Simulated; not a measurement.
CH10N2OSi2: several calculations on one system

## 1. Relaxation

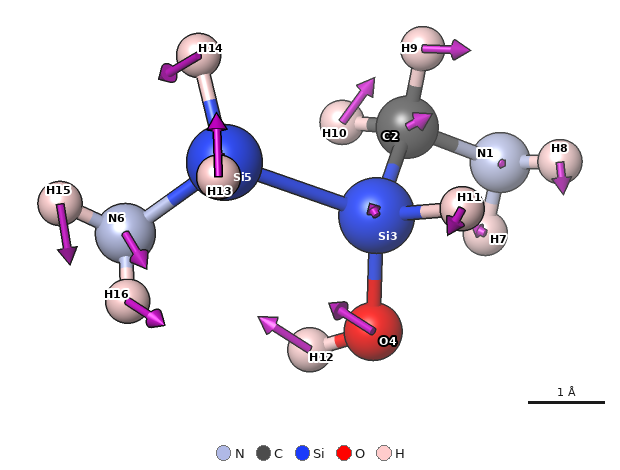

A relaxation of CH₁₀N₂OSi₂. The starting structure is drawn; purple arrows show the displacements, at their true length. The two geometries are superimposed by the best rigid fit.

The picture is a ball-and-stick view, seen at a tilt.

The run was meant to prepare an end point of a later path (torsion) calculation, from a guessed geometry; whether the relaxed structure still is that end point isn't judged here.

Computed with an electronic-structure code, RKS PBE0-D4/def2-SVP. Settings: no spin polarisation; force threshold 0.015 eV/Å; at most 40 steps.

> What happened in the run?

The largest moves after the best rigid fit, 0.88 Å, are those of H13 and H14. By element the largest moves are H 0.88 Å, O 0.85 Å, N 0.65 Å, C 0.41 Å, Si 0.22 Å. Some distances before and after: Si3–O4 1.611 → 1.680 Å, Si5–N6 1.701 → 1.768 Å, N1–C2 1.527 → 1.462 Å, N1–H8 0.979 → 1.019 Å. Bond angles that change, for instance: O4–Si3–Si5 112.9° → 98.7°, N6–Si5–H13 102.5° → 115.2°, Si3–Si5–N6 111.4° → 99.0°. Among other motions, groups turn about Si3–O4 by about 50°, Si3–Si5 by about 50°. Over 17 accepted moves (18 points after the start) the energy falls by 16.0 kcal/mol. The largest force component goes from 2.8 to 0.012 eV/Å. The line search rejected the trial step at point 9 of the run, counted from 0.

## 2. Relaxation

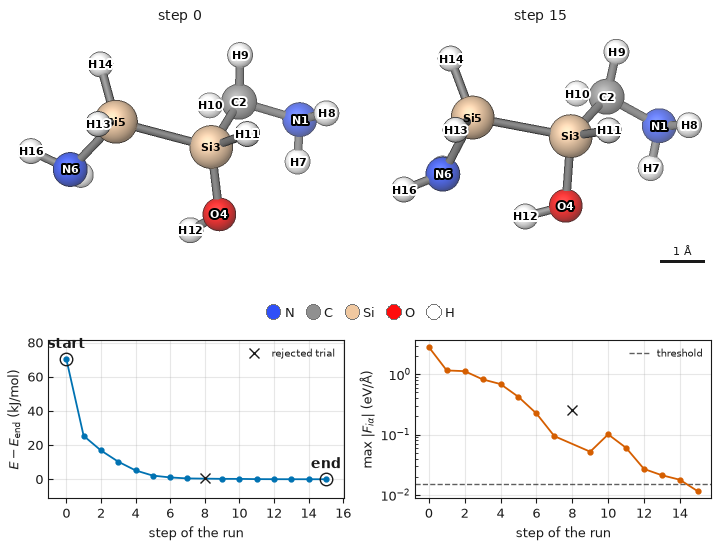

First and last geometry of a relaxation of CH10N2OSi2, with the history of the run. The picture is a ball-and-stick view, seen at a tilt.

The run was meant to prepare an end point of a later path (torsion) calculation, from a guessed geometry; whether the relaxed structure still is that end point isn't judged here.

All numbers below come from RKS PBE0-D4/def2-SVP.

Input
```yaml
crystal:
  periodic: [false, false, false]
  atoms:
    - { symbol: "N", position_ang: [2.4958, -1.0721, -1.2726] }
    - { symbol: C, position_ang: [1.5817, 0.0475, -0.779] }
    - { symbol: Si, position_ang: [0.329, -0.5749, 0.4889] }
    - { symbol: O, position_ang: [-0.422, -1.8884, -0.0644] }
    - { symbol: Si, position_ang: [-1.1255, 1.1703, 0.9516] }
    - { symbol: "N", position_ang: [-2.5773, 1.0141, 0.0796] }
    - { symbol: H, position_ang: [1.8981, -1.786, -1.6468] }
    - { symbol: H, position_ang: [3.0226, -1.4185, -0.5242] }
    - { symbol: H, position_ang: [2.2182, 0.8534, -0.3059] }
    - { symbol: H, position_ang: [1.0497, 0.4883, -1.6024] }
    - { symbol: H, position_ang: [1.0828, -0.9882, 1.7509] }
    - { symbol: H, position_ang: [-1.1295, -1.7001, -0.7399] }
    - { symbol: H, position_ang: [-1.6004, 1.1995, 2.3709] }
    - { symbol: H, position_ang: [-0.5844, 2.5057, 0.624] }
    - { symbol: H, position_ang: [-2.38296, 0.8854, -0.88659] }
    - { symbol: H, position_ang: [-3.05288, 1.90512, 0.10648] }
basis:
  gaussian: { orbitals: def2-SVP }
hamiltonian:
  xc: pbe0
  dispersion: d4
relax:
  f_tol: 0.015
  max_steps: 40
output:
  orbitals: {}
```

Command:
```bash
dft run input.yaml --threads 2 --pin off --max-ram 3072MiB --backend cpu --events-out ev --progress --plain --runs-dir out
```

> Did the run converge, and what did it change?

It converged. H16 moves most after the best rigid fit: 0.95 Å. Largest moves by element: H 0.95 Å, O 0.40 Å, N 0.36 Å, Si 0.25 Å, C 0.21 Å. Among the contacts that change: Si3–O4 1.611 → 1.680 Å, Si5–N6 1.701 → 1.768 Å, N1–C2 1.527 → 1.463 Å, N1–H8 0.979 → 1.019 Å. Bond angles that change, for instance: O4–Si3–Si5 112.9° → 99.0°, Si3–Si5–N6 111.4° → 98.4°, C2–Si3–Si5 107.6° → 118.1°. Among other motions, groups turn about Si3–O4 by about 40°, Si5–N6 by about 30°. After 14 accepted moves (15 points after the start) the energy has fallen by 70.4 kJ/mol. The largest force component goes from 2.8 to 0.012 eV/Å. The line search rejected the trial step at point 8 of the run, counted from 0. The run took 71 s on 2 threads of Arm Neoverse V2, on a shared host, peak memory 0.41 GiB.

## 3. Path

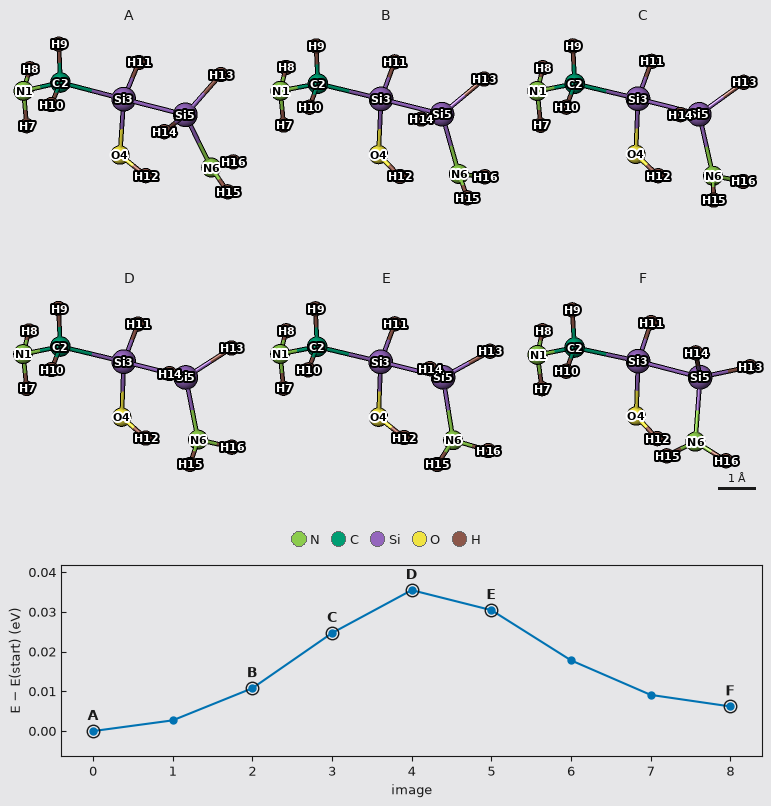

A search for the minimum-energy path of CH10N2OSi2 by the nudged elastic band. Images are numbered from 0 (start) to 8 (end). Frames A to F are images 0, 2, 3, 4, 5, 8. Style: ball-and-stick. Shown from a free direction.

Theory: RKS PBE0-D4/def2-SVP. Run with 7 movable images; climbing image; force threshold 0.05 eV/Å; iteration limit 42; starting path through a guess of the saddle point.

**Describe the mechanism and the energy profile.**

Forward barrier 0.035 eV, backward barrier 0.029 eV, with image 4 at the top; the reaction energy is +0.006 eV. The motion is a rotation about the Si5–N6 bond by about 85°, with a turn of about 50° about Si3–Si5. No bond forms or breaks between the ends. Bond angles that change up to the highest image, for instance: N6–Si5–H13 115.2° → 109.6°, N6–Si5–H14 105.3° → 109.1°. The band is converged. At the top, the vibrational analysis gives one imaginary mode (164i cm⁻¹), as a transition state must have.

The run took 5.6 min on 2 threads of Arm Neoverse V2, on a shared host, peak memory 0.41 GiB.
